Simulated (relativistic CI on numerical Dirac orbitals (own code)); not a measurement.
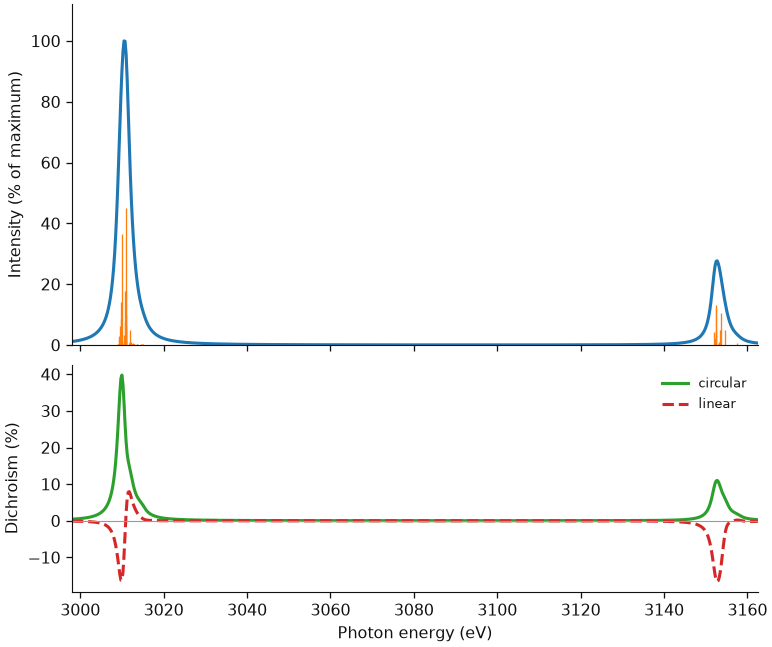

L₂,₃ X-ray absorption of Rh⁴⁺ (rhodium, Z = 45), [Kr] 4d⁵, in a field of Td symmetry with 10Dq = −23,450 cm⁻¹. Sticks are the strongest transitions, on a scale of their own. Multiplet model: relativistic Dirac–Coulomb–Breit theory, one configuration a step, Slater integrals scaled by 0.7, 10 K, Voigt broadening (Lorentzian 2.4 eV, Gaussian 0.5 eV full widths), computed with a radial Dirac CI code. Dichroism is for the ground state at zero temperature, magnetised by an exchange field of 10 meV on Sz (linear: z less the mean of x and y).

Question: What does the spectrum show?

Answer: The main maxima lie at 3010.6 eV (100) and 3152.7 eV (28), heights in % of the largest; the centroid is at 3042.7 eV. The lower edge holds 0.77 of the intensity (branching ratio, edges parted at 3086 eV), and the core spin-orbit splitting of the orbitals is 147 eV. The ground state has S = 0.56. The circular dichroism (Δm = −1 less Δm = +1) is largest at 3010.0 eV, 40 % of the isotropic maximum; its integrals over the lower and upper edge are 0.090 and 0.031 of the sum over the three polarisations. The magnetised ground state has ⟨Lz⟩ = 1.21 and ⟨Sz⟩ = −0.49.

Note: free-ion energies, so absolute edge positions are off by a few eV from solids.
